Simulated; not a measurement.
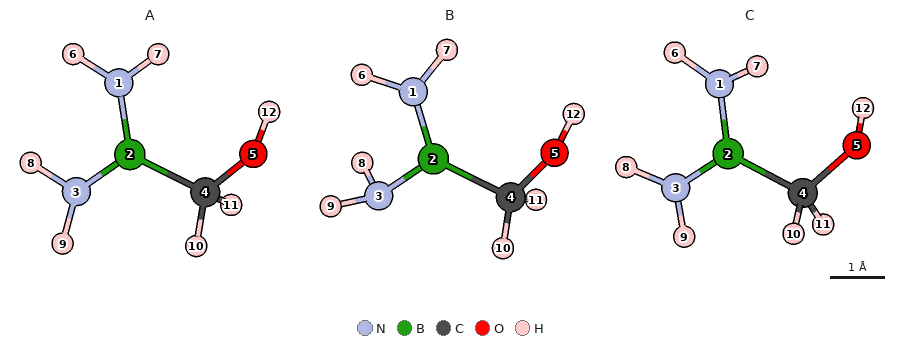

3 geometries from one relaxation of CH7BN2O (coarse preliminary run), in shuffled order. The picture is a ball-and-stick view, seen from a free direction.

The start comes from a force field.

Method: RKS PBE-D4/def2-SVP. Set-up: force threshold 0.03 eV/Å; at most 200 steps.

Put them in the order of the run, from the start to the converged end.

Answer. B, A, C. They are steps 0, 6, 14, at +1.840 eV, +0.216 eV relative to the last. H9 moves most after the best rigid fit: 1.56 Å. By element the largest moves are H 1.56 Å, O 0.29 Å, N 0.27 Å, C 0.17 Å, B 0.15 Å. Some distances before and after: N3–H9 1.113 → 1.018 Å, B2–N3 1.507 → 1.422 Å, C4–H10 1.040 → 1.114 Å, N1–B2 1.472 → 1.420 Å. Among the angles between lasting bonds that change: B2–N3–H9 106.9° → 122.3°, B2–N3–H8 109.7° → 124.4°, B2–N1–H6 113.2° → 126.2°. Among other motions, groups turn about C4–O5 by about 25°. After 14 geometry steps the energy has fallen by 1.840 eV. The largest force component goes from 5.2 to 0.026 eV/Å.

A run of the calculation behind this (12 atoms in its input) took 20 s on 4 threads of Arm Neoverse V1. Command: `dft run in.yaml --threads 4 --pin off --events-out ev --progress --plain --max-ram 10444MiB`. The host was shared, so the time is rough. The program was a development build.
